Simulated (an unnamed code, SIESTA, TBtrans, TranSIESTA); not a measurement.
# Transport through C3 chain between two Re chains (relaxed at zero bias, lead layers held), part 3 of 5

Which level of theory is enough for the transmission of C3 chain between two Re chains (relaxed at zero bias, lead layers held)? The current runs along the third cell vector; the first and last atoms are layers of the leads.

SIESTA 5.4.2, the unnamed code, TranSIESTA 5.4.2 and TBtrans 5.4.2; PBE, numerical atomic orbitals (DZP), PseudoDojo norm-conserving files converted to PSML; other levels are named step by step (the session's first sound run).

So far, transmission at the Fermi level: step 3 (the same cell by plane waves) 2.00.

## 5. Self-consistent junction, 0 V, case PBE, DZP

This step: PBE, numerical atomic orbitals (DZP), PseudoDojo norm-conserving files converted to PSML; open system by non-equilibrium Green functions (TranSIESTA 5.4.2).

System of this step: C3 chain between two Re chains as built, then relaxed. The cell holds 15 atoms: 12 Re and 3 C. Cell: a = 9.000 Å, b = 9.000 Å, c = 30.733 Å, α = 90.0°, β = 90.0°, γ = 90.0°. Regions: left electrode layer, 4 atoms (4 Re); scattering region, 7 atoms (4 Re and 3 C); right electrode layer, 4 atoms (4 Re). Vacuum lies along a and b. The structure's axis is c.

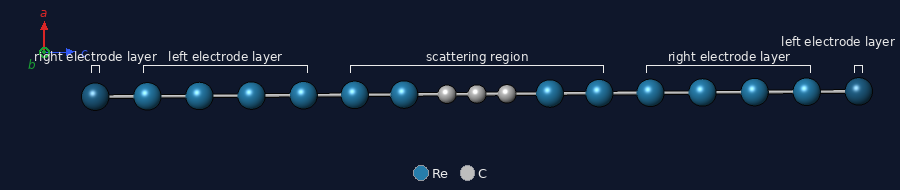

The cell of this step (rhenium blue, carbon light grey). Some periodic images of atoms are drawn too.

Now the junction itself. A periodic cycle gives a start, then the density is found from Green functions with open boundaries, summed on a complex contour that starts below the deepest valence shell.

File DEV.fdf:

```
SystemLabel DEV
NumberOfAtoms 15
NumberOfSpecies 2
%block ChemicalSpeciesLabel
  1 75 Re
  2 6 C
%endblock ChemicalSpeciesLabel
LatticeConstant 1.0 Ang
%block LatticeVectors
  9.000000 0.000000 0.000000
  0.000000 9.000000 0.000000
  0.000000 0.000000 30.733000
%endblock LatticeVectors
AtomicCoordinatesFormat Ang
%block AtomicCoordinatesAndAtomicSpecies
  4.500000 4.500000 1.125000 1
  4.500000 4.500000 3.375000 1
  4.500000 4.500000 5.625000 1
  4.500000 4.500000 7.875000 1
  4.500000 4.500000 10.083903 1
  4.500000 4.500000 12.218098 1
  4.500000 4.500000 14.071458 2
  4.500000 4.500000 15.366740 2
  4.500000 4.500000 16.661819 2
  4.500000 4.500000 18.515355 1
  4.500000 4.500000 20.649382 1
  4.500000 4.500000 22.858000 1
  4.500000 4.500000 25.108000 1
  4.500000 4.500000 27.358000 1
  4.500000 4.500000 29.608000 1
%endblock AtomicCoordinatesAndAtomicSpecies
XC.Functional GGA
XC.Authors PBE
PAO.BasisSize DZP
PAO.EnergyShift 0.01 Ry
PAO.SplitNorm 0.15
Mesh.Cutoff 300 Ry
ElectronicTemperature 300 K
Spin non-polarized
MaxSCFIterations 200
SCF.MustConverge true
SCF.DM.Tolerance 0.002
SCF.H.Tolerance 0.03 eV
TS.SCF.DM.Tolerance 0.0001
TS.SCF.H.Tolerance 2.205e-04 Ry
SCF.Mixer.Method Pulay
SCF.Mixer.Weight 0.1
SCF.Mixer.History 10
WriteMullikenPop 1
%block kgrid.MonkhorstPack
  1 0 0 0.0
  0 1 0 0.0
  0 0 5 0.0
%endblock kgrid.MonkhorstPack
%block TS.Elecs
  Left
  Right
%endblock TS.Elecs
%block TS.Elec.Left
  HS ELEC.TSHS
  DM-init bulk
  chemical-potential Left
  semi-inf-direction -A3
  electrode-position 1
  bulk true
  Eta 0.0001 eV
  Out-of-core true
  tbt.Out-of-core false
%endblock TS.Elec.Left
%block TS.Elec.Right
  HS ELEC.TSHS
  DM-init bulk
  chemical-potential Right
  semi-inf-direction +A3
  electrode-position end -1
  bulk true
  Eta 0.0001 eV
  Out-of-core true
  tbt.Out-of-core false
%endblock TS.Elec.Right
%block TS.ChemPots
  Left
  Right
%endblock TS.ChemPots
%block TS.ChemPot.Left
  mu V/2
  contour.eq
    begin
      C-Left
      T-Left
    end
%endblock TS.ChemPot.Left
%block TS.Contour.C-Left
  part circle
  from -110.0 eV + V/2 to -10 kT + V/2
  points 40
  method g-legendre
%endblock TS.Contour.C-Left
%block TS.Contour.T-Left
  part tail
  from prev to inf
  points 10
  method g-fermi
%endblock TS.Contour.T-Left
%block TS.ChemPot.Right
  mu -V/2
  contour.eq
    begin
      C-Right
      T-Right
    end
%endblock TS.ChemPot.Right
%block TS.Contour.C-Right
  part circle
  from -110.0 eV - V/2 to -10 kT - V/2
  points 40
  method g-legendre
%endblock TS.Contour.C-Right
%block TS.Contour.T-Right
  part tail
  from prev to inf
  points 10
  method g-fermi
%endblock TS.Contour.T-Right
TS.Elecs.Neglect.Principal true
TS.Contours.Eq.Pole 2.5 eV
%block TS.Contours.nEq
  neq
%endblock TS.Contours.nEq
%block TS.Contour.nEq.neq
  part line
  from -|V|/2 - 5 kT to |V|/2 + 5 kT
  delta 0.02 eV
  method mid-rule
%endblock TS.Contour.nEq.neq
SaveElectrostaticPotential true
DM.UseSaveDM true
SolutionMethod transiesta
TS.Voltage 0 eV
TS.SCF.dQ.Converge false
TS.Contours.nEq.Eta 0.005 eV
```

The run is started by

```sh
> OMP_NUM_THREADS=1 mpirun -n 4 siesta DEV.fdf > dzp.scf0.out
```

Log:

```text
[set-up: chosen lines alone; mixer, timer, moment and ruler lines and repeats of a warning are left out throughout]
                           *  WELCOME TO SIESTA  *
reinit: Reading from file DEV.fdf
reinit: System Label: DEV
Semicore shell(s) with  8 electrons included in the valence for Re
# WARNING: This information might be incomplete!
siesta: System type = chain
initatomlists: Number of atoms, orbitals, and projectors:     15   267   408
redata: Spin configuration                          = none
redata: Mesh Cutoff                                 =   300.0000 Ry
redata: Max. number of SCF Iter                     =      200
Total number of electrons:   192.000000
siesta: k-grid: Number of k-points = 3
ts: Voltage                                         =    0.0000 Volts
ts: Electronic temperature                          =  300.000000 K
ts: Solution method                                 =    BTD
ts:           >> Electrodes <<
ts: >> Left
ts:   Semi-infinite direction for electrode         = negative wrt. E3
ts:   Chemical shift                                =    0.000000 eV
ts:   Electronic temperature                        =  300.000000 K
ts:   Bulk H, S in electrode region                 =    T
ts: >> Right
ts:   Semi-infinite direction for electrode         = positive wrt. E3
ts:   Chemical shift                                =    0.000000 eV
ts:   Electronic temperature                        =  300.000000 K
ts:   Bulk H, S in electrode region                 =    T
ts:            >> Residual contour <<
ts:    Number of poles                              =   16
ts:          >> Equilibrium contour <<
 Left principal cell is perfect!
 Right principal cell is perfect!
Attempting to read DM, EDM from TSDE file... Failed...
Attempting to read DM from file... Failed...
transiesta: Initialization run using siesta
InitMesh: MESH = 96 x 96 x 324 = 2985984
InitMesh: Mesh cutoff (required, used) =   300.000   307.172 Ry
[...]
iscf     Eharris(eV)        E_KS(eV)     FreeEng(eV)     dDmax    Ef(eV) dHmax(eV)
   scf:    1   -28462.669673   -28653.978306   -28654.089471  1.869051 -1.824861 51.337708
   scf:    2   -27340.893604   -28311.569262   -28311.607217  1.272006 -1.461289120.322279
   scf:    3   -28571.138694   -28708.095967   -28708.132759  1.195945 -2.374963 21.610643
   scf:    4   -28639.625547   -28710.127988   -28710.173076  0.771566 -2.445187 24.108302
   scf:    5   -28710.073606   -28724.879772   -28724.976647  0.332211 -2.804604 21.283627
   scf:    6   -28735.572122   -28733.742416   -28733.838131  0.205568 -2.959144 12.851819
   scf:    7   -28725.764146   -28732.566809   -28732.661710  0.191203 -3.700883  8.547492
   scf:    8   -28736.136088   -28735.188665   -28735.287298  0.088291 -3.757797  6.793216
   scf:    9   -28740.045717   -28738.857765   -28738.949452  0.100198 -3.783725  2.879811
   scf:   10   -28739.048454   -28739.125928   -28739.215144  0.044664 -3.879347  1.119938
   scf:   11   -28739.167541   -28739.153661   -28739.240784  0.006285 -3.877886  0.458547
   scf:   12   -28739.051331   -28739.139069   -28739.218260  0.020007 -3.908687  1.155567
   scf:   13   -28739.183109   -28739.164772   -28739.243690  0.007715 -3.907654  0.722175
   scf:   14   -28739.184547   -28739.183056   -28739.262336  0.007393 -3.906466  0.066184
   scf:   15   -28739.182995   -28739.183146   -28739.262610  0.002074 -3.906579  0.032754
   scf:   16   -28739.183217   -28739.183279   -28739.262780  0.001649 -3.905958  0.032359
   scf:   17   -28739.183040   -28739.183256   -28739.263018  0.001419 -3.902746  0.035328
   scf:   18   -28739.183065   -28739.183250   -28739.263117  0.001464 -3.901995  0.039670
   scf:   19   -28739.183074   -28739.183254   -28739.263083  0.000679 -3.902552  0.046115
   scf:   20   -28739.183017   -28739.183178   -28739.263193  0.000995 -3.901159  0.007255
SCF Convergence by DM+H criterion
max |DM_out - DM_in|         :     0.0009951399
max |H_out - H_in|      (eV) :     0.0072549905
SCF cycle converged after 20 iterations
[...]
*  WELCOME TO TRANSIESTA  *
[...]
transiesta: Initializing bulk DM in electrodes.
[...]
transiesta: Charge distribution, target =    192.00000
Total charge                  [Q]  :    192.03283
Device                        [D]  :     70.68457
Left                          [E1] :    58.66412
Left                 / device [C1] :     1.34193
Right                         [E2] :    58.66412
Right                / device [C2] :     1.34220
Other                         [O]  :      1.33588
Excess charge                [dQ]  :  3.28281E-02
ts-q:         D        E1        C1        E2        C2         dQ
ts-q:    71.550    58.664     1.115    58.664     1.114  0.444E+00
[...]
iscf     Eharris(eV)        E_KS(eV)     FreeEng(eV)     dDmax    Ef(eV) dHmax(eV)
ts-scf:    1   -34790.392760   -34791.789513   -34791.789513  0.248103 -3.901159  3.093682
ts-q:    70.142    58.664     1.045    58.664     1.043 -0.111E+01
ts-scf:    2   -34756.228043   -34777.633769   -34777.633769  0.150264 -3.901159  7.885348
ts-q:    71.237    58.664     1.103    58.664     1.101  0.105E+00
ts-scf:    3   -34795.556811   -34788.214905   -34788.214905  0.136022 -3.901159  1.972867
ts-q:    71.123    58.664     1.108    58.664     1.107  0.193E-02
ts-scf:    4   -34789.166336   -34788.802163   -34788.802163  0.053751 -3.901159  0.371423
ts-q:    71.126    58.664     1.153    58.664     1.151  0.933E-01
ts-scf:    5   -34793.783748   -34791.319803   -34791.319803  0.035325 -3.901159  0.725533
ts-q:    71.086    58.664     1.154    58.664     1.154  0.581E-01
ts-scf:    6   -34791.547865   -34791.434453   -34791.434453  0.009073 -3.901159  0.333133
ts-q:    71.070    58.664     1.155    58.664     1.154  0.427E-01
ts-scf:    7   -34791.570860   -34791.502794   -34791.502794  0.004592 -3.901159  0.143042
ts-q:    71.048    58.664     1.158    58.664     1.158  0.283E-01
ts-scf:    8   -34792.379568   -34791.941934   -34791.941934  0.004428 -3.901159  0.099838
ts-q:    71.049    58.664     1.160    58.664     1.159  0.318E-01
ts-scf:    9   -34791.714574   -34791.829098   -34791.829098  0.005394 -3.901159  0.128542
ts-q:    71.049    58.664     1.160    58.664     1.160  0.326E-01
ts-scf:   10   -34791.897875   -34791.863685   -34791.863685  0.002518 -3.901159  0.085725
ts-q:    71.046    58.664     1.161    58.664     1.160  0.312E-01
ts-scf:   11   -34792.167904   -34792.015957   -34792.015957  0.001781 -3.901159  0.014544
ts-q:    71.041    58.664     1.161    58.664     1.160  0.263E-01
ts-scf:   12   -34791.775198   -34791.895563   -34791.895563  0.000932 -3.901159  0.034108
ts-q:    71.045    58.664     1.161    58.664     1.160  0.303E-01
ts-scf:   13   -34791.923925   -34791.909817   -34791.909817  0.000432 -3.901159  0.003934
ts-q:    71.045    58.664     1.161    58.664     1.160  0.304E-01
ts-scf:   14   -34791.915911   -34791.912866   -34791.912866  0.000031 -3.901159  0.002333
SCF Convergence by DM+H criterion
max |DM_out - DM_in|         :     0.0000310688
max |H_out - H_in|      (eV) :     0.0023331639
     Q(TS) - Q(dev)          :     0.0304411747
SCF cycle converged after 14 iterations
[...]
siesta: E_KS(eV) =           -28739.6670
[...]
Max    5.106128    constrained
[...]
Max    5.106128    constrained
[...]
transiesta: Charge distribution, target =    192.00000
Total charge                  [Q]  :    192.03044
Device                        [D]  :     71.04541
Left                          [E1] :    58.66412
Left                 / device [C1] :     1.16090
Right                         [E2] :    58.66412
Right                / device [C2] :     1.16000
Other                         [O]  :      1.33588
Excess charge                [dQ]  :  3.04412E-02
[...]
siesta: Final energy (eV):
siesta:  Band Struct. =   -5929.981313
siesta:       Kinetic =    8180.541171
siesta:       Hartree =   21738.020189
siesta:         Edftu =       0.000000
siesta:       Eso     =       0.000000
siesta:    Ext. field =       0.000000
siesta:         Exch. =   -5415.262371
siesta:         Corr. =    -377.874639
siesta:     Bulk bias =       0.000000
siesta:   Exch.-corr. =   -5793.137009
siesta:  Ion-electron =  -53294.433895
siesta:       Ion-ion =     429.342517
siesta:       Ekinion =       0.000000
siesta: D3 dispersion =       0.000000
siesta:         Total =  -28739.667027
ts:         E-dN  =       0.000000
ts:     Band Stru =   -2091.679829
ts:       Kinetic =    2955.944637
ts:      Ion-elec =  -54122.083200
ts:         Total =  -34791.912866
siesta:         Fermi =      -3.901159
siesta: Atomic forces (eV/Ang):
siesta:      1    0.000000    0.000000    0.002780
siesta:      2    0.000000    0.000000   -0.007979
siesta:      3    0.000000   -0.000000   -0.089151
siesta:      4   -0.000000   -0.000000    3.240446
siesta:      5   -0.000000    0.000000   -5.090691
siesta:      6    0.000000   -0.000000   -0.092899
siesta:      7    0.000000    0.000000    0.080858
siesta:      8   -0.000000    0.000000   -0.009483
siesta:      9    0.000000    0.000000   -0.068766
siesta:     10   -0.000000    0.000000    0.081944
siesta:     11    0.000000   -0.000000    5.106128
siesta:     12    0.000000    0.000000   -3.249512
siesta:     13    0.000000   -0.000000    0.087148
siesta:     14    0.000000   -0.000000    0.008067
siesta:     15   -0.000000    0.000000   -0.002692
siesta: ----------------------------------------
siesta:    Tot    0.000000   -0.000000   -0.003804
[...]
WARNING: BASIS_ENTHALPY and BASIS_HARRIS_ENTHALPY files are deprecated. They will be removed in future releases.
[...]
Mulliken Atomic Populations:
Atom #   charge [q] valence [e]  Species
     1    -0.000001   15.000001  Re
     2     0.000001   14.999999  Re
     3    -0.002518   15.002518  Re
     4     0.090004   14.909996  Re
     5    -0.093668   15.093668  Re
     6     0.218262   14.781738  Re
     7    -0.247154    4.247154  C
     8     0.039761    3.960239  C
     9    -0.247149    4.247149  C
    10     0.218142   14.781858  Re
    11    -0.094059   15.094059  Re
    12     0.090469   14.909531  Re
    13    -0.002532   15.002532  Re
    14    -0.000001   15.000001  Re
    15     0.000001   14.999999  Re
--------------------
 Total    -0.030441
[...]
dhscf: Vacuum level (max, mean) =    0.593499    0.153853 eV
[...]
Job completed
Job completed
```

Numbers from this step:

```yaml
orbitals: 267
excess_charge_of_the_open_region: 0.0304 e
```

The open region is not held to a fixed charge; it ends 0.030 electron over neutrality, which can shift levels.

## 6. T(E) at 0 V, case PBE, DZP

This step: PBE, numerical atomic orbitals (DZP), PseudoDojo norm-conserving files converted to PSML; open system by non-equilibrium Green functions (TBtrans 5.4.2).

With the Hamiltonian fixed, the transmission follows on an energy grid along the real axis; no further self-consistency is needed.

File TBT.fdf:

```
TS.Voltage 0 eV
%block TBT.k
  1 0 0 0.0
  0 1 0 0.0
  0 0 1 0.0
%endblock TBT.k
%block TBT.Contour.line
  from -2.0125 eV to 2.0125 eV
  delta 0.025 eV
  method mid-rule
%endblock TBT.Contour.line
TBT.T.Bulk true
TBT.DOS.Gf true
TBT.T.Eig 3
TBT.Elecs.Eta 0.0001 eV
TBT.DOS.A true
TBT.Current.Orb true
%include DEV.fdf
```

The run is started by

```sh
> OMP_NUM_THREADS=1 mpirun -n 4 tbtrans TBT.fdf > dzp.tbt0.out
```

Log:

```text
[set-up: chosen lines alone; mixer, timer, moment and ruler lines and repeats of a warning are left out throughout]
                           *  WELCOME TO TBtrans  *
reinit: Reading from file TBT.fdf
reinit: System Label: DEV
tbt: Number of transport k-points = 1
tbt: Electronic temperature (reference)             =  300.0000 K
tbt: No applied bias
tbt:           >> Electrodes <<
tbt: >> Left
tbt:   Chemical shift                               =    0.000000 eV
tbt:   Electronic temperature                       =  300.000000 K
tbt:   Electrode self-energy imaginary Eta          =  0.1000E-03 eV
tbt: >> Right
tbt:   Chemical shift                               =    0.000000 eV
tbt:   Electronic temperature                       =  300.000000 K
tbt:   Electrode self-energy imaginary Eta          =  0.1000E-03 eV
ts:              >> TBtrans contour <<
 Left principal cell is perfect!
 Right principal cell is perfect!
Region (7): [A]-device
  [ 5 -- 11 ]
  [ 1 -- 4 ]
  [ 5 -- 8 ]
  [ 12 -- 15 ]
  [ 8 -- 11 ]
Region (3): [TRI] device region
tbt: Estimated file size of DEV.TBT.nc: 6.093 MB
[...]
Currents (ensure entire Fermi function window):
Left -> Right, V [V] / I [A]:  0.00000     V /  0.00000     A
Left -> Right, V [V] / P [W]:  0.00000     V /  0.00000     W
```

This step gave:

| Item | Value |
| --- | --- |
| transmission at the Fermi level | 1.986 |
| open channels of the lead | 5.998 |
| conductance | 1.986 G₀ |
| thermopower | 0.7849 μV/K |

One spin. Table of transmission by energy, zero at the Fermi level:

| energy (eV) | transmission |
| --- | --- |
| -2.0000 | 1.08 |
| -1.7500 | 1.21 |
| -1.5000 | 1.37 |
| -1.2500 | 1.56 |
| -1.0000 | 1.74 |
| -0.7500 | 1.89 |
| -0.5000 | 1.98 |
| -0.2500 | 2.01 |
| 0.0000 | 1.99 |
| 0.2500 | 1.91 |
| 0.5000 | 1.81 |
| 0.7500 | 1.70 |
| 1.0000 | 1.59 |
| 1.2500 | 1.48 |
| 1.5000 | 1.38 |
| 1.7500 | 1.29 |
| 2.0000 | 1.18 |

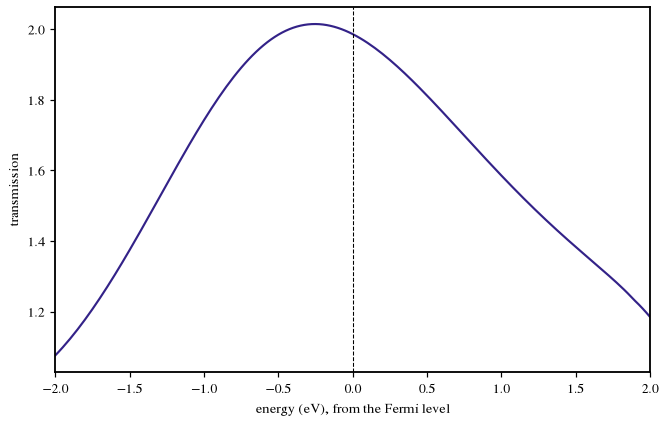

Transmission against energy.

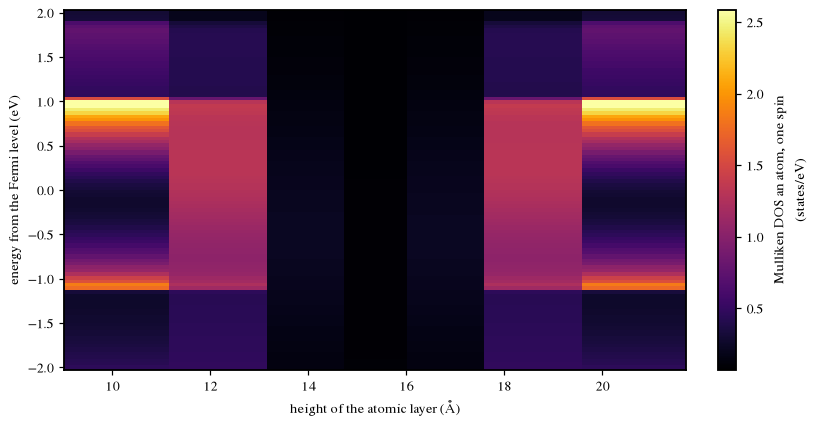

Mulliken DOS an atom, one spin over height of the atomic layer and energy from the Fermi level.

One spin. Table of open channels of the lead by energy, zero at the Fermi level:

| energy (eV) | open channels of the lead |
| --- | --- |
| -2.000 | 4.00 |
| -1.500 | 4.00 |
| -1.000 | 6.00 |
| -0.500 | 6.00 |
| 0.000 | 6.00 |
| 0.500 | 6.00 |
| 1.000 | 5.99 |
| 1.500 | 4.00 |
| 2.000 | 3.00 |

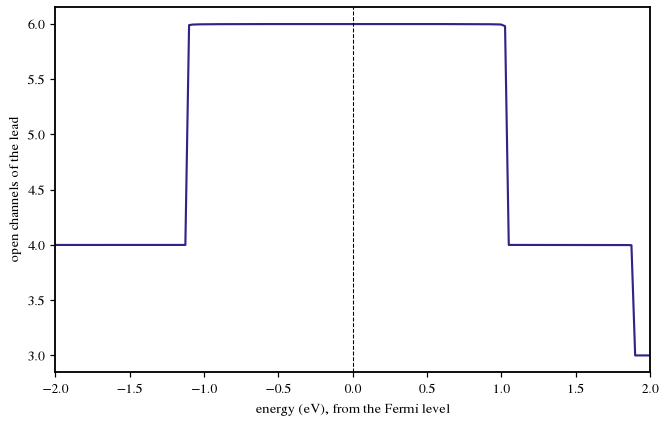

Open channels of the lead against energy.

The density of states, device has structure finer than the step of the table below, so its rows give means over 0.25 eV, whole bins alone (the curve runs from -2 to 2 eV). Peaks (eV: height): -1.075: 6.66, 0.975: 8.75.

One spin; device region. The density of states, device by energy, zero at the Fermi level; means over each step:

| energy (eV) | density of states, device (states/eV) |
| --- | --- |
| -1.75 | 2.02 |
| -1.50 | 1.91 |
| -1.25 | 1.89 |
| -1.00 | 5.46 |
| -0.75 | 4.19 |
| -0.50 | 3.63 |
| -0.25 | 3.48 |
| 0.00 | 3.68 |
| 0.25 | 4.27 |
| 0.50 | 5.20 |
| 0.75 | 6.63 |
| 1.00 | 5.83 |
| 1.25 | 2.19 |
| 1.50 | 2.38 |
| 1.75 | 2.54 |

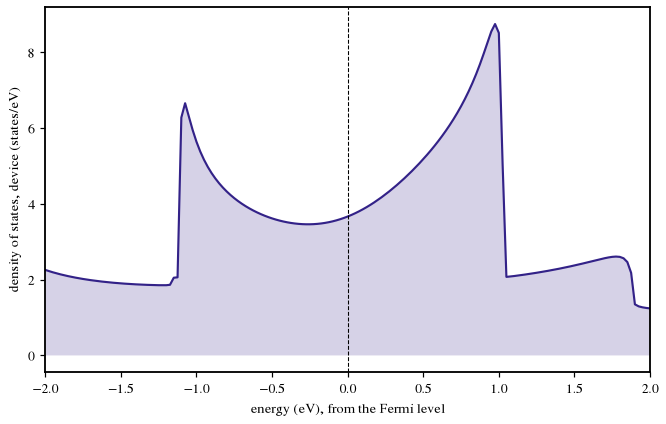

Density of states, device against energy.

The eigenchannel transmission by energy, zero at the Fermi level:

| energy (eV) | channel 1 = channel 2 | channel 3 |
| --- | --- | --- |
| -2.000 | 0.526 | 0.0236 |
| -1.500 | 0.677 | 0.0205 |
| -1.000 | 0.862 | 0.0181 |
| -0.500 | 0.984 | 0.0160 |
| 0.000 | 0.986 | 0.0139 |
| 0.500 | 0.900 | 0.0120 |
| 1.000 | 0.788 | 0.0103 |
| 1.500 | 0.687 | 0.00854 |
| 2.000 | 0.589 | 0.00602 |

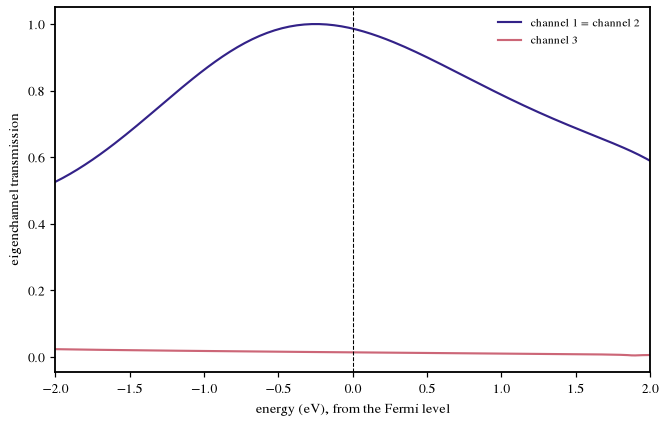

Eigenchannel transmission, plotted against energy.

The conductance is 1.99 G0. The largest eigenchannels at the Fermi level pass 0.99 and 0.99. By hand: With G0 = 2e²/h = 77.48 µS, G = 1.99 × 77.48 µS = 154 µS, a resistance of 6.50 kΩ. Mott's formula S = −(π²k²T/3e) d ln T/dE has the factor 7.33 µV/K × eV at 300 K; T(−0.05 eV) = 1.996 and T(+0.05 eV) = 1.975 give a slope of -0.108 per eV and S ≈ 0.790 µV/K, against 0.785 from the full integral. The shot noise follows from the channels: F = ΣT(1 − T)/ΣT = 0.0409 / 1.99 = 0.021.

## 7. Self-consistent junction, 0 V, case basis TZP, energy shift 0.002 Ry

This step: PBE, numerical atomic orbitals (TZP), PseudoDojo norm-conserving files converted to PSML; open system by non-equilibrium Green functions (TranSIESTA 5.4.2).

Changed here: basis TZP, energy shift 0.002 Ry. A smaller basis is cheaper as a rule and a larger one more complete; the conductance shows what that is worth. The electrode was run again at this level first.

Edit DEV.fdf of step 5 so:

```diff
@@ -33,4 +33,4 @@
 XC.Authors PBE
-PAO.BasisSize DZP
-PAO.EnergyShift 0.01 Ry
+PAO.BasisSize TZP
+PAO.EnergyShift 0.002 Ry
 PAO.SplitNorm 0.15
```

The run is started by

```sh
> OMP_NUM_THREADS=1 mpirun -n 4 siesta DEV.fdf > long.scf0.out
```

Log:

```text
[...]
initatomlists: Number of atoms, orbitals, and projectors:     15   351   408
siesta: k-grid: Number of k-points = 3
ts: Voltage                                         =    0.0000 Volts
Attempting to read DM, EDM from TSDE file... Failed...
Attempting to read DM from file... Failed...
InitMesh: MESH = 96 x 96 x 324 = 2985984
[...]
iscf     Eharris(eV)        E_KS(eV)     FreeEng(eV)     dDmax    Ef(eV) dHmax(eV)
[...]
ts-scf:   12   -34794.353053   -34794.424648   -34794.424648  0.001327 -4.837376  0.010581
[...]
ts-q:    71.208    58.618     1.095    58.618     1.094  0.154E-01
ts-scf:   15   -34794.486400   -34794.486016   -34794.486016  0.000025 -4.837376  0.000951
[...]
SCF Convergence by DM+H criterion
max |DM_out - DM_in|         :     0.0000253746
max |H_out - H_in|      (eV) :     0.0009507461
     Q(TS) - Q(dev)          :     0.0153606388
SCF cycle converged after 15 iterations
Total charge                  [Q]  :    192.01536
Excess charge                [dQ]  :  1.53606E-02
siesta:         Total =  -28756.781472
siesta:         Fermi =      -4.837376
dhscf: Vacuum level (max, mean) =    0.307081    0.076666 eV
Job completed
```

The open region is not held to a fixed charge; it ends 0.015 electron over neutrality, which is small.

[end of part 3 of 5]

[Logs are printed without paths, hosts, clocks, repeated set-up lines and the standing remarks that a program may print on its own settings, such as how far it seeks lower states.]

[Hosts, paths, dates, database ids (printed as entryN), source tags and the programs' standing remarks are cut or masked in the printed files.]

[The hand estimate by Mott's formula is printed only where it lies within 25 % of the full integral.]
